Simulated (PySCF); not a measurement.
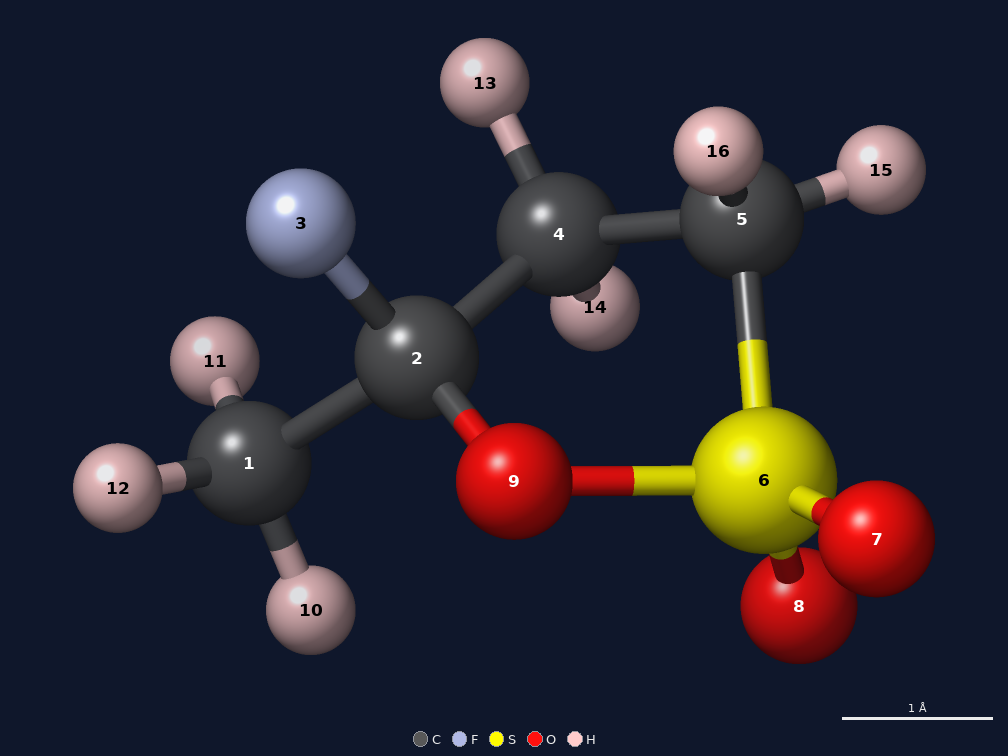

Orthographic view with a scale bar. Geometry: a frame of a GFN2-xTB molecular-dynamics simulation, not a minimum.

Reconstruct the coordinates (Å) as seen: x to the right, y up, z towards the viewer, origin at the mean of the atomic positions.

```xyz
16
C4H7FO3S
C   -1.91  -0.69  -0.67
C   -0.79   0.02   0.22
F   -1.56   0.92   0.94
C    0.17   0.85  -0.64
C    1.39   0.95   0.24
S    1.54  -0.80   0.81
O    2.29  -1.19   1.98
O    1.77  -1.64  -0.30
O   -0.13  -0.81   1.12
H   -1.49  -1.67  -0.96
H   -2.14   0.00  -1.46
H   -2.79  -0.85   0.04
H   -0.33   1.86  -0.84
H    0.41   0.36  -1.64
H    2.33   1.28  -0.04
H    1.24   1.40   1.21
```

Run time: the PBE0/pcSseg-1 NMR shielding run behind this (16 atoms in its input) took 81 s of wall time on one thread (processor not recorded).
